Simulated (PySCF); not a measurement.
**C₄H₁₁P: density, localisation and related maps**

| atom | x (Å) | y (Å) | z (Å) |
| --- | --- | --- | --- |
| C | 2.1907 | 0.7210 | 0.1317 |
| C | 0.7627 | 0.4385 | -0.3818 |
| C | -0.0916 | -0.3742 | 0.6313 |
| C | -1.2871 | -1.1643 | 0.0552 |
| P | -2.7520 | -0.1021 | -0.3799 |
| H | 2.0709 | 1.1357 | 1.1022 |
| H | 2.8524 | -0.1009 | 0.0937 |
| H | 2.6190 | 1.4492 | -0.5040 |
| H | 0.3484 | 1.4174 | -0.7085 |
| H | 0.8573 | -0.0480 | -1.3483 |
| H | 0.5786 | -1.1686 | 0.9689 |
| H | -0.4614 | 0.2558 | 1.4449 |
| H | -0.9399 | -1.8351 | -0.7049 |
| H | -1.8014 | -1.7678 | 0.7841 |
| H | -2.5846 | 0.7255 | 0.7288 |
| H | -2.1220 | 0.8443 | -1.1387 |

Geometry: GFN2-xTB, normal-mode sample at 300 K.

Theory: PySCF 2.14.0, wB97X-D/def2-SVPD, SCF density, gas phase.

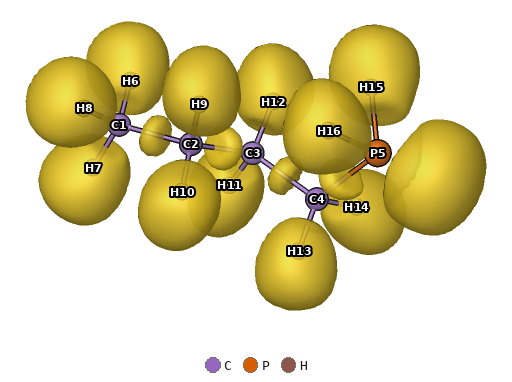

Figure 1. Isosurface of the electron localisation function at 0.85 (yellow), seen at an oblique angle. Core shells and regions of very low density are left out.

What do the ELF domains correspond to?

Answer. The ELF exceeds this value in three regions between bonded C–C atoms (shared pairs), one region between bonded C–P atoms (shared pairs), eleven regions around hydrogen nuclei and one lobe on P, pointing away from the bonds (lone pairs). Along the contacts the grid gives the following. C–C (1.54 Å): the ELF peaks at about 0.95 between the atoms (localised, covalent bonding). C–P (1.86 Å): the ELF peaks at about 0.95 between the atoms, as expected for a covalent bond.

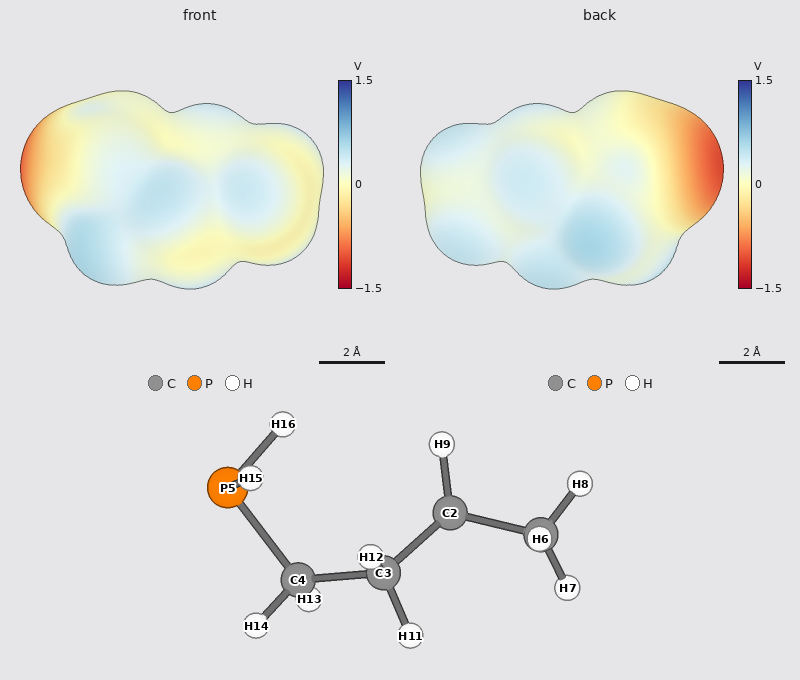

Figure 2. The molecular electrostatic potential painted on the density surface at 0.001 e/bohr³, seen from the front and from behind; red is negative and blue positive. The bare structure is drawn below in the same view.

Describe the electrostatic potential map.

Answer. The most negative region (about −1.0 V, or −23 kcal/mol for a unit charge) lies over P5, the most positive (about +0.6 V, or +14 kcal/mol for a unit charge) over H13 and H14.

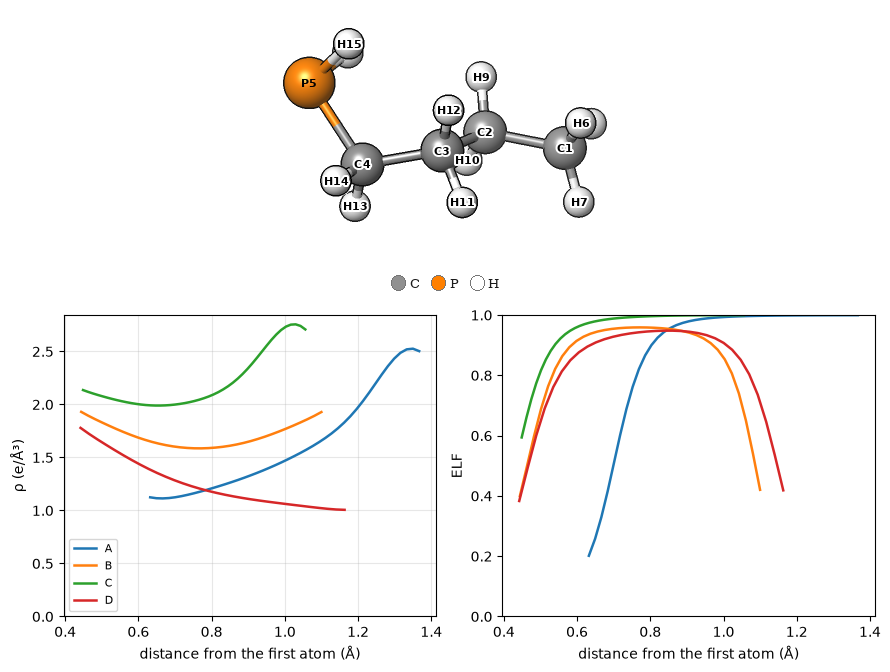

Figure 3. Electron density and ELF along straight lines between neighbouring atoms. The curves leave out the atomic cores. The structure is drawn too.

Which curve belongs to which contact (C–C, C–H, C–P and P–H)? The first atom named is at distance zero.

Answer. Curve A: P–H (1.37 Å): ρ is about 1.1 e/Å³ halfway; the ELF climbs to about 1 towards the hydrogen, as it does in any bond to H. Curve B: C–C (1.54 Å): the density is about 1.6 e/Å³ at the midpoint; the ELF peaks at about 0.95 between the atoms: localised, covalent bonding. Curve C: C–H (1.06 Å): ρ is about 2.1 e/Å³ halfway; the ELF climbs to about 1 towards the hydrogen: a covalent bond by its length. Curve D: C–P (1.86 Å): the density is about 1.1 e/Å³ at the midpoint; the ELF peaks at about 0.95 between the atoms, as expected for a shared electron pair.

The TDDFT wB97X-D/def2-SVPD run behind this (16 atoms in its input) took 24 s (wall time) on one thread of Arm Neoverse V2, with a peak memory of 0.81 GiB. The host was shared, so the time is rough.
